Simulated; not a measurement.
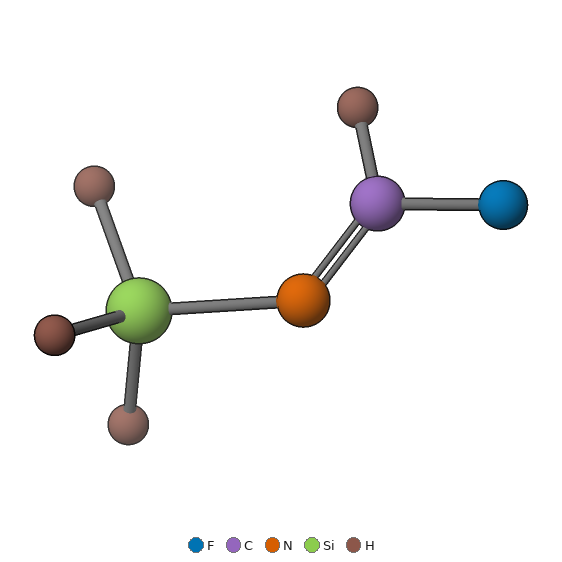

Starting geometry of the run.

Input file:

```yaml
crystal:
  periodic: [false, false, false]
  atoms:
    - {symbol: F, position_ang: [-1.624323, -1.628465, 1.464273]}
    - {symbol: C, position_ang: [-0.723534, -0.749703, 1.017111]}
    - {symbol: N, position_ang: [-0.565331, -0.551133, -0.190908]}
    - {symbol: Si, position_ang: [0.567732, 0.559295, -0.893658]}
    - {symbol: H, position_ang: [-0.212270, -0.294475, 1.871681]}
    - {symbol: H, position_ang: [-0.194239, 1.538723, -1.703525]}
    - {symbol: H, position_ang: [1.359792, 1.281854, 0.144004]}
    - {symbol: H, position_ang: [1.484272, -0.213096, -1.764976]}
basis:
  gaussian: {orbitals: def2-SVP}
hamiltonian: {xc: {name: r2SCAN}}
correlation: {method: rpa}
md: {timestep: 0.5 fs, n_steps: 30, ensemble: nvt_nose_hoover, temperature: 700, initial_velocities: maxwell_boltzmann, seed: 137}
```

Command:

```sh
dft run in.yaml --threads 2 --pin off --events-out ev --progress --plain --max-ram 4352MiB
```

Output:

```
Error: forces are implemented only for Hartree–Fock and Kohn–Sham states of molecules, for MP2, coupled cluster and FCI on these and for active spaces without a correction or with SC-NEVPT2: ask for no forces
```

The program refused the input.

Cost: the run behind this (8 atoms in its input) lasted 0.05 s of wall time on 2 threads of AMD EPYC 9R14. The host was shared, and the program was a development build.
